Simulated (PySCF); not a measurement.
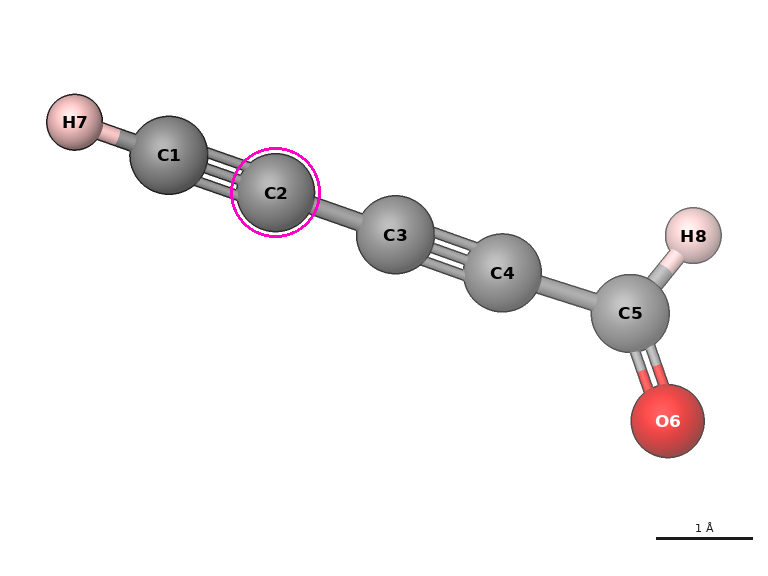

Orthographic view. Atoms fade into the background with distance from the viewer. The computed structure is the end point of a PBE0-D3(BJ)/def2-SVP optimisation. No frequency run is at hand to confirm it as a minimum.

Q: Which atoms are bonded to the circled atom?

A: The circled atom is C2; it is bonded to C1, C3.

Q: What is the shortest path along bonds from the circled atom to C5?

A: C2–C3–C4–C5, 3 bonds; through space the two are 4.03 Å apart.

Q: Which two atoms are farthest apart in space?

A: O6 and H7, 7.09 Å.

Cost: the PBE0-D3(BJ)/def2-SVP geometry optimisation behind this (8 atoms in its input) took 22 s of wall time on one thread of Arm Neoverse V2, with a peak memory of 0.37 GiB. The host was shared, so the time is rough.
